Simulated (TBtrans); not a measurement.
# Transmission: Pb chain with two S atoms in line

The transmission of a Pb chain with two S atoms in line, at zero bias (PBEsol in SIESTA and TBtrans, DZP basis). The grey steps count the channels that the perfect lead has open at each energy, the most that could pass. Spin–orbit coupling is left out, which changes the bands of Pb strongly. Both spins are treated alike.

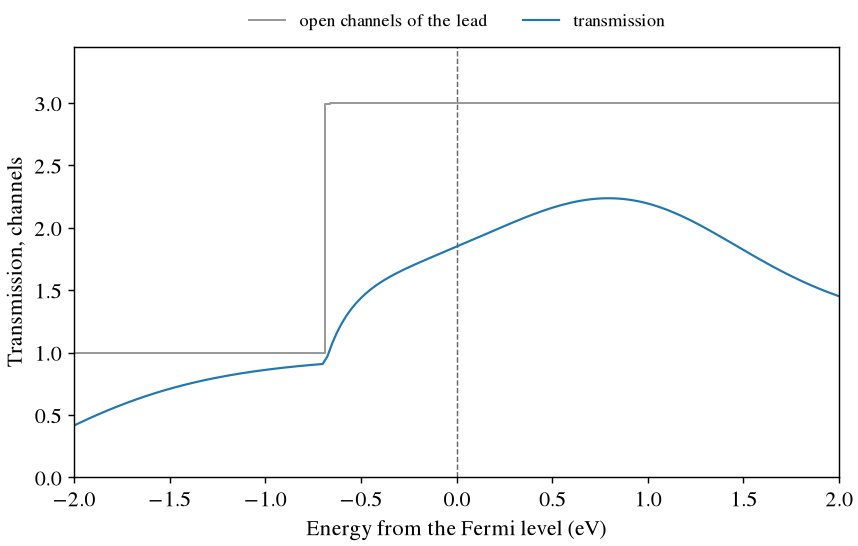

At the Fermi level the lead offers three channels for each spin, of which 1.85 get through. That makes a conductance of 1.85 G₀ (G₀ = 2e²/h). The leads are straight, evenly spaced chains, which a free chain of such atoms needn't be.

Unless a measurement is named, the values are calculated.

Run time: 2.4 s on 2 MPI ranks of Arm Neoverse V1, shared host (TBtrans, transmission, PBEsol, Pb5S, 12 atoms, k-mesh 1×1×2, basis DZP, transverse mesh 1×1). The earlier runs whose files it reads are not counted.
